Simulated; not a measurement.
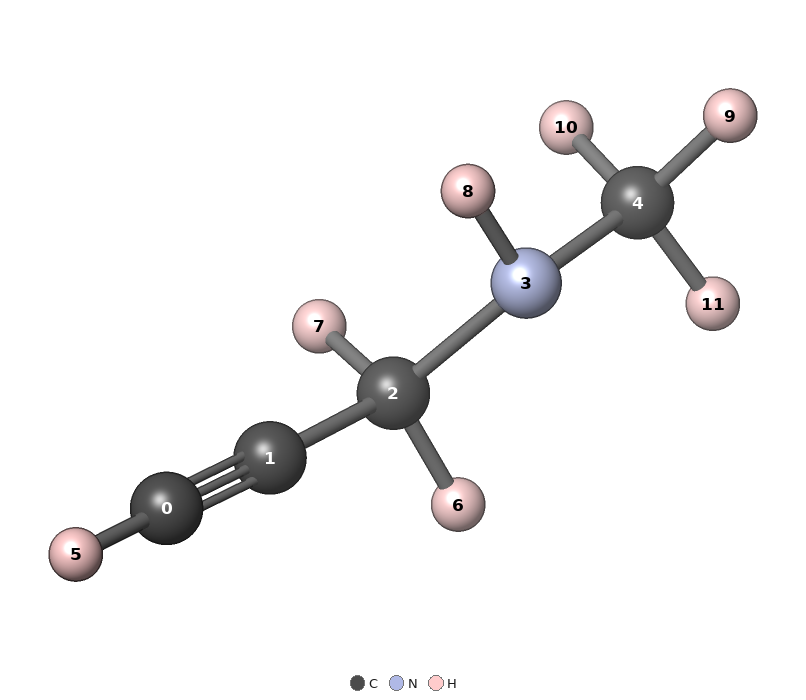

The structure as it stands in the input. Atoms are numbered from 0, in the order of the input.

The calculation was set up as follows.

```yaml
crystal:
  periodic: [false, false, false]
  atoms:
    - {symbol: C, position_ang: [-2.776592, 0.884739, 0.338467]}
    - {symbol: C, position_ang: [-1.637281, 0.707437, 0.007137]}
    - {symbol: C, position_ang: [-0.247283, 0.503346, -0.367660]}
    - {symbol: N, position_ang: [0.291955, -0.718290, 0.197479]}
    - {symbol: C, position_ang: [1.710087, -0.853180, -0.045798]}
    - {symbol: H, position_ang: [-3.790686, 1.036343, 0.623106]}
    - {symbol: H, position_ang: [-0.176824, 0.439390, -1.460298]}
    - {symbol: H, position_ang: [0.327910, 1.401674, -0.076459]}
    - {symbol: H, position_ang: [0.096414, -0.742076, 1.189975]}
    - {symbol: H, position_ang: [2.081386, -1.754364, 0.444501]}
    - {symbol: H, position_ang: [2.309895, 0.004588, 0.302768]}
    - {symbol: H, position_ang: [1.888018, -0.964809, -1.119320]}
basis:
  gaussian: {orbitals: def2-SVP}
magnetization: {spin_polarized: true, initial_magnetization: 0}
hamiltonian: {xc: {name: revPBE}, dispersion: d4}
md: {timestep: 1 fs, n_steps: 20, ensemble: nvt_langevin, temperature: 500, initial_velocities: maxwell_boltzmann, friction: 0.01, seed: 758}
```

Command:

```sh
dft run in.yaml --threads 4 --pin off --events-out ev --progress --plain --max-ram 10444MiB
```

What the program printed (its end):

```
mean field -5743.30743704 eV, -211.0626553576 hartree, gradient 3.0e-5 eV, S^2 0.000000; 1 other end points of the search recorded, 0 dependent functions left out
the calculation of the forces begins
reference -5743.30747917 eV, -211.0626569060 hartree; 19, 19 occupied and 86, 86 virtual orbitals, 1210 factors
md step    20: t =    20.00 fs  T =   281.5 K  F+E_penalty+E_count = -5743.99594791 eV  E_kin = 0.436606 eV  (34 SCF iters, 3 dispersion substeps)
Total energy: -5743.99599004 eV, -211.0879592137 hartree
Atom 0 at    -2.859364     0.904015     0.386575 Å, force     2.342419    -0.662729    -0.808879 eV/Å
Atom 1 at    -1.717333     0.626001     0.008850 Å, force    -0.019147     1.009872    -0.176862 eV/Å
Atom 2 at    -0.278829     0.598316    -0.386267 Å, force     0.593181    -1.436832     1.602108 eV/Å
Atom 3 at     0.327749    -0.671790     0.143419 Å, force    -0.240541     0.354770    -0.288245 eV/Å
Atom 4 at     1.731424    -0.957707    -0.071220 Å, force     0.679234     3.030557     0.440791 eV/Å
Atom 5 at    -3.855648     1.103877     0.627787 Å, force    -1.506563     0.211379     0.462353 eV/Å
Atom 6 at    -0.099805     0.575262    -1.468275 Å, force    -0.267274     0.236745    -0.511836 eV/Å
Atom 7 at     0.284664     1.475008     0.050499 Å, force    -0.451513     0.089246    -0.321521 eV/Å
Atom 8 at     0.178092    -0.737455     1.131187 Å, force    -0.616457     0.193903     1.091840 eV/Å
Atom 9 at     2.030417    -1.687631     0.691347 Å, force     0.242744    -0.800639    -0.536865 eV/Å
Atom 10 at     2.556743    -0.061401     0.081122 Å, force    -1.569958    -1.051349     0.043385 eV/Å
Atom 11 at     1.799336    -1.120306    -1.132997 Å, force     0.813876    -1.174924    -0.996267 eV/Å
Dipole moment:     0.117248     0.118520     0.098913 e Å
```

Self-consistency was reached.

Run time: the calculation behind this (12 atoms in its input) needed 26 s (wall time) on 4 threads of Arm Neoverse V2. The host was shared with other jobs. The program was a development build.
